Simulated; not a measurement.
# Band gap in an electric field: 1T-MgF₂ bilayer, AB

Runs of 1T-MgF₂ bilayer, AB, by PBE; each point is a run of its own.

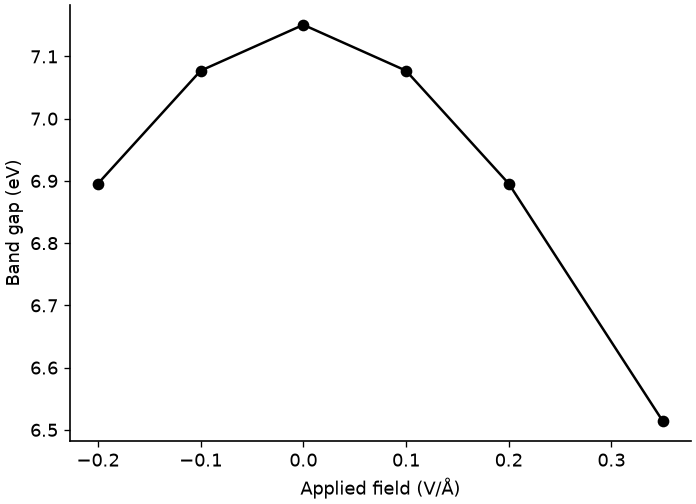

Without a field the gap is 7.15 eV; at 0.35 V/Å it is 6.51 eV.

Values given without a source come from calculations.

Measured cost of this study's runs, whether or not they are used above (PBE-D4, MgF2, 6 atoms, k-mesh 18×18×1, cutoff 420 eV), all on 2 threads of Arm Neoverse N1, shared host:

| run | runs | wall time |
| --- | --- | --- |
| SCF, bands and DOS | 2 | 1.8 to 1.9 min each |
| SCF and bands | 4 | 63 to 71 s each |
